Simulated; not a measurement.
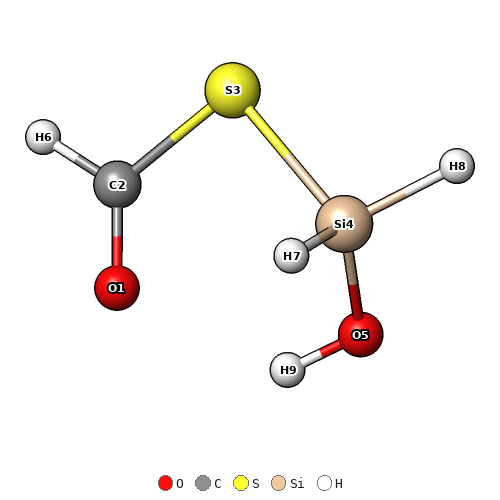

The system is CH4O2SSi, SMILES O=CS[SiH2]O; the picture shows the reference structure. The first coordinate is: dihedral O1–C2–S3–Si4; the second: dihedral C2–S3–Si4–O5. Nothing is relaxed (all other coordinates rigid). Grid: 12 × 12 points. Energies: kcal/mol, counted from the relaxed molecule at the same level. Energies and slopes of some neighbouring points disagree (a jump in structure or state, or too coarse a mesh). Computed with RKS B3LYP-D4/def2-SVP.

Its coordinates:

```yaml
atoms:
  - { symbol: O, position_ang: [-1.1737, 0.3013, 1.2779] }
  - { symbol: C, position_ang: [-0.5356, 1.2972, 1.0268] }
  - { symbol: S, position_ang: [0.7776, 1.4178, -0.1647] }
  - { symbol: Si, position_ang: [0.7900, -0.7215, -0.7135] }
  - { symbol: O, position_ang: [-0.7254, -1.2466, -1.1120] }
  - { symbol: H, position_ang: [-0.7257, 2.2719, 1.5319] }
  - { symbol: H, position_ang: [1.3841, -1.4535, 0.4359] }
  - { symbol: H, position_ang: [1.6520, -0.7887, -1.9155] }
  - { symbol: H, position_ang: [-1.3548, -1.1243, -0.3838] }
```

Range: dihedral O1–C2–S3–Si4 from −180 to 150°; dihedral C2–S3–Si4–O5 from −180 to 150°.

### What will the energy surface look like?

The lowest grid point is at dihedral O1–C2–S3–Si4 = 0°, dihedral C2–S3–Si4–O5 = 60°, 0.5 kcal/mol from the relaxed molecule at the same level. Some other grid points that lie below all their computed neighbours, which need not make them true minima: dihedral O1–C2–S3–Si4 = 0°, dihedral C2–S3–Si4–O5 = −60° (4.5 kcal/mol higher); dihedral O1–C2–S3–Si4 = 0°, dihedral C2–S3–Si4–O5 = −180° (4.8 kcal/mol higher); dihedral O1–C2–S3–Si4 = −180°, dihedral C2–S3–Si4–O5 = −60° (7.6 kcal/mol higher). The highest grid point, dihedral O1–C2–S3–Si4 = −90°, dihedral C2–S3–Si4–O5 = 0°, lies 16.8 kcal/mol above the lowest.

| dihedral C2–S3–Si4–O5 ↓, dihedral O1–C2–S3–Si4 → | −180 | −150 | −120 | −90 | −60 | −30 | 0 | 30 | 60 | 90 | 120 | 150 |
| --- | --- | --- | --- | --- | --- | --- | --- | --- | --- | --- | --- | --- |
| 150 | 10.1 | 12.0 | 15.0 | 15.9 | 12.9 | 9.6 | 7.1 | 7.8 | 12.8 | 15.5 | 13.5 | 10.7 |
| 120 | 8.9 | 10.5 | 13.4 | 14.4 | 11.1 | 7.8 | 8.2 | 8.9 | 12.4 | 15.0 | 13.1 | 9.9 |
| 90 | 8.6 | 9.4 | 12.1 | 13.1 | 9.2 | 4.2 | 4.4 | 8.2 | 12.2 | 15.0 | 13.6 | 10.3 |
| 60 | 9.8 | 10.5 | 13.0 | 13.6 | 8.8 | 2.3 | 0.5 | 5.7 | 12.1 | 15.5 | 14.3 | 11.4 |
| 30 | 12.1 | 12.5 | 15.1 | 16.3 | 12.7 | 8.1 | 3.0 | 3.5 | 10.9 | 15.5 | 14.7 | 12.6 |
| 0 | 11.8 | 13.5 | 15.7 | 17.4 | 15.1 | 13.5 | 14.2 | 8.2 | 10.3 | 14.8 | 14.3 | 11.9 |
| −30 | 9.2 | 10.7 | 14.0 | 15.6 | 13.3 | 9.7 | 10.6 | 11.3 | 11.7 | 14.2 | 13.1 | 10.6 |
| −60 | 8.1 | 9.3 | 12.5 | 14.1 | 11.7 | 7.5 | 5.1 | 7.7 | 11.6 | 13.6 | 11.9 | 9.1 |
| −90 | 8.1 | 9.6 | 12.8 | 14.3 | 11.8 | 8.6 | 6.4 | 7.0 | 11.5 | 14.1 | 12.3 | 9.2 |
| −120 | 9.5 | 10.4 | 13.5 | 15.4 | 12.7 | 9.1 | 9.2 | 9.9 | 13.2 | 16.0 | 14.5 | 11.3 |
| −150 | 10.7 | 11.4 | 14.3 | 16.1 | 13.2 | 7.9 | 7.2 | 10.6 | 14.4 | 17.2 | 15.9 | 12.6 |
| −180 | 10.8 | 12.2 | 15.1 | 16.3 | 13.5 | 8.4 | 5.3 | 8.5 | 13.9 | 16.6 | 15.0 | 12.0 |

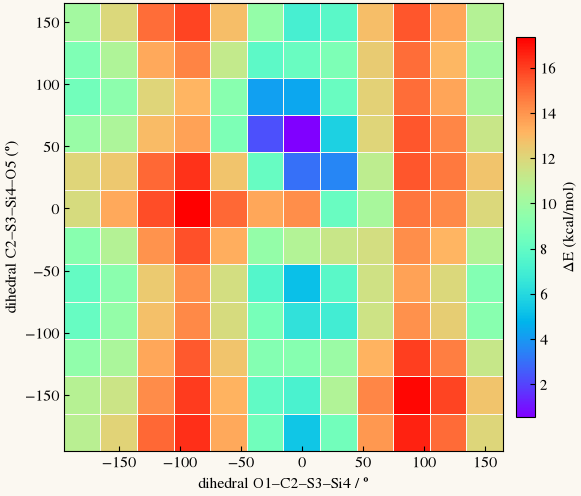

Drawn: one coloured cell a grid point.

Time for the 144 points that were run: 9.8 min on 1 thread of Arm Neoverse V2, with other jobs on the host.
